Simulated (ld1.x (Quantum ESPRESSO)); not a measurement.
# Pseudopotential generation for dysprosium: PAW, LDA (PW92), part 2 of 2

Do these settings give a usable potential? It is generated, then checked for transferability, scattering, ghosts and hardness.

ld1.x (Quantum ESPRESSO) 7.5; LDA (PW92), scalar-relativistic. The steps go on from the part before.

### 3 Configuration tests

The input, Dy.test.in:

```
 &input
   title='Dy', zed=66., rel=1, dft='PW', iswitch=2,
   config='[Xe] 4f9 5d0 6s0 6p0'
 /
 &test
   file_pseudo='Dy.UPF', nconf=10,
   configts(1)='4d10 4f9 5s2 5p6 5d0 6s0 6p0',
   configts(2)='4d10 4f10 5s2 5p6 5d0 6s2 6p0',
   configts(3)='4d10 4f10 5s2 5p6 5d0 6s1 6p0',
   configts(4)='4d10 4f10 5s2 5p6 5d0 6s0 6p0',
   configts(5)='4d10 4f10 5s2 5p6 5d1 6s0 6p0',
   configts(6)='4d10 4f9 5s2 5p6 5d1 6s1 6p0',
   configts(7)='4d10 4f8 5s2 5p6 5d0 6s0 6p0',
   configts(8)='4d10 4f10 5s1 5p6 5d0 6s2 6p0',
   configts(9)='4d10 4f9 5s2 5p6 5d0 6s0 6p0', lsdts(9)=1,
   configts(10)='4d10 4f10 5s2 5p6 5d0 6s2 6p0', lsdts(10)=1
 /
```

The run is started by

```console
$ ld1.x < Dy.test.in > Dy.test.out
```

Dy.test.out, the pseudopotential blocks, each with the warnings that came before it:

```text
     ---------------------- Testing the pseudopotential ----------------------

     Dy
     scalar relativistic calculation

     atomic number is 66.00   valence charge is 30.00
     dft =SLA  PW   NOGX NOGC   lsd =0 sic =0 latt =0  beta=0.20 tr2=1.0E-14
     mesh =1265 r(mesh) = 100.51885 xmin = -7.00 dx = 0.01250

     n l     nl             e AE (Ry)        e PS (Ry)    De AE-PS (Ry)
     3 2     4D   1(10.00)      -13.64238      -13.64239        0.00001
     4 3     4F   1( 9.00)       -2.57469       -2.57469        0.00000
     1 0     5S   1( 2.00)       -5.77564       -5.77564       -0.00000
     2 1     5P   1( 6.00)       -3.95989       -3.95989        0.00000
     4 2     5D   1( 0.00)       -1.84244       -1.84235       -0.00009
     2 0     6S   1( 0.00)       -1.69698       -1.69698       -0.00001
     3 1     6P   1( 0.00)       -1.26969       -1.26969       -0.00000

     eps = 2.3E-15  iter =  8

     Etot =  -24295.452752 Ry,  -12147.726376 Ha, -330556.474426 eV
     Etotps = -1349.934642 Ry,    -674.967321 Ha,  -18366.796470 eV

     Ekin =    1318.485764 Ry,     659.242882 Ha,   17938.912695 eV
     Encl =   -2910.383018 Ry,   -1455.191509 Ha,  -39597.778212 eV
     Ehrt =     750.049348 Ry,     375.024674 Ha,   10204.941259 eV
     Ecxc =    -508.086736 Ry,    -254.043368 Ha,   -6912.872212 eV
     (Ecc =     -10.723188 Ry,      -5.361594 Ha,    -145.896411 eV)

     ---------------------- End of pseudopotential test ----------------------

     Warning: n=3, l=1 expected 1 nodes, found 2
     ---------------------- Testing the pseudopotential ----------------------

     Dy
     scalar relativistic calculation

     atomic number is 66.00   valence charge is 30.00
     dft =SLA  PW   NOGX NOGC   lsd =0 sic =0 latt =0  beta=0.20 tr2=1.0E-14
     mesh =1265 r(mesh) = 100.51885 xmin = -7.00 dx = 0.01250

     n l     nl             e AE (Ry)        e PS (Ry)    De AE-PS (Ry)
     3 2     4D   1(10.00)      -11.23574      -11.13540       -0.10034  !
     4 3     4F   1(10.00)       -0.24414       -0.16761       -0.07652  !
     1 0     5S   1( 2.00)       -3.60642       -3.60113       -0.00529  !
     2 1     5P   1( 6.00)       -1.87256       -1.84596       -0.02660  !
     4 2     5D   1( 0.00)       -0.09808       -0.09626       -0.00183
     2 0     6S   1( 2.00)       -0.28634       -0.28900        0.00266
     3 1     6P   1( 0.00)       -0.08876       -0.08876        0.00000

     eps = 3.7E-15  iter = 20

     Etot =  -24298.709171 Ry,  -12149.354586 Ha, -330600.780272 eV
     Etotps = -1353.129836 Ry,    -676.564918 Ha,  -18410.269300 eV
     dEtot_ae =      -3.256420 Ry
     dEtot_ps =      -3.195194 Ry,   Delta E=      -0.061225 Ry

     Ekin =    1331.942590 Ry,     665.971295 Ha,   18122.002138 eV
     Encl =   -2991.531940 Ry,   -1495.765970 Ha,  -40701.865548 eV
     Ehrt =     816.879126 Ry,     408.439563 Ha,   11114.206707 eV
     Ecxc =    -510.419611 Ry,    -255.209806 Ha,   -6944.612598 eV
     (Ecc =     -10.723188 Ry,      -5.361594 Ha,    -145.896411 eV)

     ---------------------- End of pseudopotential test ----------------------

     ---------------------- Testing the pseudopotential ----------------------

     Dy
     scalar relativistic calculation

     atomic number is 66.00   valence charge is 30.00
     dft =SLA  PW   NOGX NOGC   lsd =0 sic =0 latt =0  beta=0.20 tr2=1.0E-14
     mesh =1265 r(mesh) = 100.51885 xmin = -7.00 dx = 0.01250

     n l     nl             e AE (Ry)        e PS (Ry)    De AE-PS (Ry)
     3 2     4D   1(10.00)      -11.71359      -11.60306       -0.11053  !
     4 3     4F   1(10.00)       -0.72287       -0.63765       -0.08522  !
     1 0     5S   1( 2.00)       -4.09015       -4.08251       -0.00765  !
     2 1     5P   1( 6.00)       -2.35459       -2.32377       -0.03082  !
     4 2     5D   1( 0.00)       -0.52393       -0.51960       -0.00432
     2 0     6S   1( 1.00)       -0.66979       -0.67302        0.00323
     3 1     6P   1( 0.00)       -0.40913       -0.40913        0.00000

     eps = 5.5E-15  iter = 23

     Etot =  -24298.235334 Ry,  -12149.117667 Ha, -330594.333387 eV
     Etotps = -1352.652874 Ry,    -676.326437 Ha,  -18403.779904 eV
     dEtot_ae =      -2.782582 Ry
     dEtot_ps =      -2.718232 Ry,   Delta E=      -0.064350 Ry

     Ekin =    1331.825092 Ry,     665.912546 Ha,   18120.403490 eV
     Encl =   -2977.355332 Ry,   -1488.677666 Ha,  -40508.982969 eV
     Ehrt =     803.011479 Ry,     401.505740 Ha,   10925.527763 eV
     Ecxc =    -510.134113 Ry,    -255.067056 Ha,   -6940.728187 eV
     (Ecc =     -10.723188 Ry,      -5.361594 Ha,    -145.896411 eV)

     ---------------------- End of pseudopotential test ----------------------

     ---------------------- Testing the pseudopotential ----------------------

     Dy
     scalar relativistic calculation

     atomic number is 66.00   valence charge is 30.00
     dft =SLA  PW   NOGX NOGC   lsd =0 sic =0 latt =0  beta=0.20 tr2=1.0E-14
     mesh =1265 r(mesh) = 100.51885 xmin = -7.00 dx = 0.01250

     n l     nl             e AE (Ry)        e PS (Ry)    De AE-PS (Ry)
     3 2     4D   1(10.00)      -12.26774      -12.14454       -0.12320  !
     4 3     4F   1(10.00)       -1.27774       -1.18161       -0.09613  !
     1 0     5S   1( 2.00)       -4.65201       -4.64253       -0.00948  !
     2 1     5P   1( 6.00)       -2.91201       -2.87618       -0.03583  !
     4 2     5D   1( 0.00)       -1.00943       -1.00189       -0.00753  !
     2 0     6S   1( 0.00)       -1.06709       -1.07294        0.00585  !
     3 1     6P   1( 0.00)       -0.73419       -0.34566       -0.38852  !

     eps = 3.5E-15  iter = 26

     Etot =  -24297.362849 Ry,  -12148.681425 Ha, -330582.462622 eV
     Etotps = -1351.776211 Ry,    -675.888106 Ha,  -18391.852300 eV
     dEtot_ae =      -1.910097 Ry
     dEtot_ps =      -1.841570 Ry,   Delta E=      -0.068528 Ry

     Ekin =    1331.420891 Ry,     665.710446 Ha,   18114.904060 eV
     Encl =   -2960.778108 Ry,   -1480.389054 Ha,  -40283.438344 eV
     Ehrt =     787.428173 Ry,     393.714087 Ha,   10713.506082 eV
     Ecxc =    -509.847167 Ry,    -254.923584 Ha,   -6936.824099 eV
     (Ecc =     -10.723188 Ry,      -5.361594 Ha,    -145.896411 eV)

     ---------------------- End of pseudopotential test ----------------------

     ---------------------- Testing the pseudopotential ----------------------

     Dy
     scalar relativistic calculation

     atomic number is 66.00   valence charge is 30.00
     dft =SLA  PW   NOGX NOGC   lsd =0 sic =0 latt =0  beta=0.20 tr2=1.0E-14
     mesh =1265 r(mesh) = 100.51885 xmin = -7.00 dx = 0.01250

     n l     nl             e AE (Ry)        e PS (Ry)    De AE-PS (Ry)
     3 2     4D   1(10.00)      -11.59441      -11.48977       -0.10464  !
     4 3     4F   1(10.00)       -0.60219       -0.52325       -0.07894  !
     1 0     5S   1( 2.00)       -3.96208       -3.96518        0.00310
     2 1     5P   1( 6.00)       -2.23352       -2.20860       -0.02492  !
     4 2     5D   1( 1.00)       -0.44416       -0.44521        0.00105
     2 0     6S   1( 0.00)       -0.61302       -0.62024        0.00722  !
     3 1     6P   1( 0.00)       -0.36788       -0.36788        0.00000

     eps = 2.5E-15  iter = 24

     Etot =  -24298.077256 Ry,  -12149.038628 Ha, -330592.182628 eV
     Etotps = -1352.487858 Ry,    -676.243929 Ha,  -18401.534746 eV
     dEtot_ae =      -2.624504 Ry
     dEtot_ps =      -2.553216 Ry,   Delta E=      -0.071288 Ry

     Ekin =    1332.006434 Ry,     666.003217 Ha,   18122.870784 eV
     Encl =   -2980.542986 Ry,   -1490.271493 Ha,  -40552.353212 eV
     Ehrt =     806.327355 Ry,     403.163678 Ha,   10970.642554 eV
     Ecxc =    -510.278661 Ry,    -255.139331 Ha,   -6942.694871 eV
     (Ecc =     -10.723188 Ry,      -5.361594 Ha,    -145.896411 eV)

     ---------------------- End of pseudopotential test ----------------------

     ---------------------- Testing the pseudopotential ----------------------

     Dy
     scalar relativistic calculation

     atomic number is 66.00   valence charge is 30.00
     dft =SLA  PW   NOGX NOGC   lsd =0 sic =0 latt =0  beta=0.20 tr2=1.0E-14
     mesh =1265 r(mesh) = 100.51885 xmin = -7.00 dx = 0.01250

     n l     nl             e AE (Ry)        e PS (Ry)    De AE-PS (Ry)
     3 2     4D   1(10.00)      -12.23532      -12.20553       -0.02978  !
     4 3     4F   1( 9.00)       -1.17132       -1.14734       -0.02398  !
     1 0     5S   1( 2.00)       -4.37440       -4.36444       -0.00996  !
     2 1     5P   1( 6.00)       -2.58410       -2.57608       -0.00802  !
     4 2     5D   1( 1.00)       -0.62657       -0.62428       -0.00230
     2 0     6S   1( 1.00)       -0.72075       -0.72058       -0.00017
     3 1     6P   1( 0.00)       -0.43857       -0.52722        0.08864  !

     eps = 3.2E-15  iter = 24

     Etot =  -24297.866744 Ry,  -12148.933372 Ha, -330589.318463 eV
     Etotps = -1352.346593 Ry,    -676.173297 Ha,  -18399.612744 eV
     dEtot_ae =      -2.413992 Ry
     dEtot_ps =      -2.411952 Ry,   Delta E=      -0.002041 Ry

     Ekin =    1323.292006 Ry,     661.646003 Ha,   18004.304951 eV
     Encl =   -2956.245073 Ry,   -1478.122537 Ha,  -40221.763261 eV
     Ehrt =     789.776780 Ry,     394.888390 Ha,   10745.460505 eV
     Ecxc =    -509.170307 Ry,    -254.585153 Ha,   -6927.614939 eV
     (Ecc =     -10.723188 Ry,      -5.361594 Ha,    -145.896411 eV)

     ---------------------- End of pseudopotential test ----------------------
```

4 tests gave no usable energy difference (4d10 4f8 5s2 5p6 5d0 6s0 6p0; 4d10 4f10 5s1 5p6 5d0 6s2 6p0); the test run stopped with "negative rho".

The tests as a table, with energies relative to 4d10 4f9 5s2 5p6 5d0 6s0 6p0. A star marks tests that logged a warning.

| valence configuration | charge | ΔE all-electron (eV) | error AE − PS (meV) |
| --- | --- | --- | --- |
| 4d10 4f10 5s2 5p6 5d0 6s2 6p0 * | 0 | -44.306 | -833 |
| 4d10 4f10 5s2 5p6 5d0 6s1 6p0 | +1 | -37.859 | -876 |
| 4d10 4f10 5s2 5p6 5d0 6s0 6p0 | +2 | -25.988 | -932 |
| 4d10 4f10 5s2 5p6 5d1 6s0 6p0 | +1 | -35.708 | -970 |
| 4d10 4f9 5s2 5p6 5d1 6s1 6p0 | +1 | -32.844 | -28 |

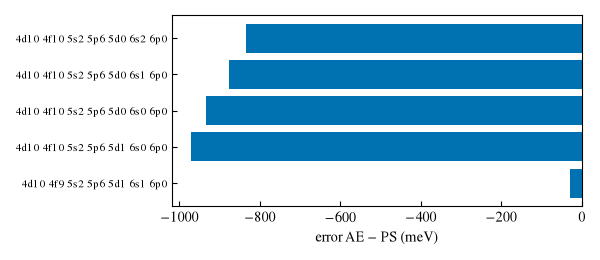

Error of the potential in each test configuration.

### 4 Logarithmic derivatives

Taken from the files of the generation run. The phase is arctan(r·u′/u) with u = r·R, unwrapped, with energies in Ry. A pole is an energy at which the radial function vanishes at the test radius. The pseudo phase is shifted by a multiple of π to meet the all-electron one at the reference energy. Levels narrower than the energy grid can be missing from the poles. Left out: p, where the overlap operator is not positive , so their phases aren't trusted. The last column is the largest difference on the grid between −1 and +1 Ry.

| channel | radius (bohr) | reference (Ry) | poles AE | poles PS | window around the reference with phases within 0.05 rad (Ry) | largest difference near zero (rad) |
| --- | --- | --- | --- | --- | --- | --- |
| s | 2.56 | -1.70 | -5.66, 2.13 | -5.66, 2.07 | the whole range | 0.002 |
| d | 2.56 | -1.84 | -13.66, -0.85 | -13.66, -0.85 | the whole range | 0.001 |
| f | 2.56 | -2.57 | -2.53, 2.60 | -2.53, 2.60 | the whole range | 0.000 |

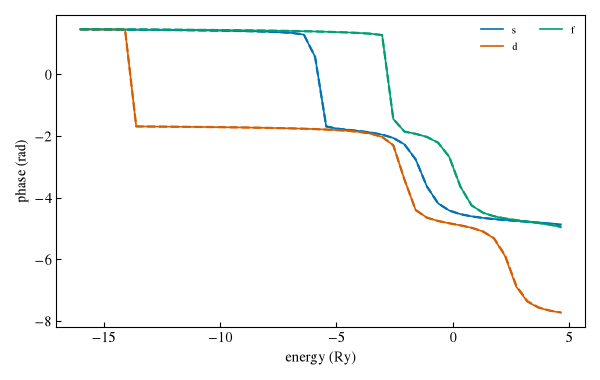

Phases by channel: all-electron solid, pseudo dashed.

### 5 Plane-wave convergence, by spherical Bessel functions

This step uses the generator's waves and projectors in a separate script. Basis: spherical Bessel functions vanishing at 20 bohr, q² up to the cutoff; potential fixed at the reference.

No cutoffs are read. The overlap operator is not positive in p (lowest eigenvalue -0.371), so the test is not defined there. Ghost test: ghost state, bound below the all-electron valence or empty levels of the same l: s at -367.5 eV (p not tested).

### 6 Summary of results

This closing draws on all 2 parts.

```
                                                quantity                                                           value
                                                 cutoffs                                                  not determined
                                            bound ghosts                                                 s at -367.46 eV
                            largest test error (AE − PS)  -970 meV, for 4d10 4f10 5s2 5p6 5d1 6s0 6p0 (4 tests unsolved)
largest phase difference near zero energy, channels read                                                       0.002 rad
         lowest eigenvalue of the overlap (Bessel basis)                                                      -0.371 (p)
```

What this shows: A bound ghost (s) makes it unfit for use: electrons can fall into a state that the atom doesn't have. The overlap operator is not positive definite in p, so a plane-wave run would break down once the basis is large enough. The worst unpolarised test, 4d10 4f10 5s2 5p6 5d1 6s0 6p0, is off by 970 meV on 35.7 eV; by total energies transferability rates as poor. The test run broke off, so later configurations gave nothing; the verdict rests on few tests. No cutoffs are read. Near zero energy the phases of the channels with partial waves that could be evaluated agree within 0.002 rad. These are tests on the free atom; a crystal test is still owed.

Time and hardware: the run behind this took 2.4 s (wall time) on one thread of Arm Neoverse V2. The machine was shared, so the time is rough.
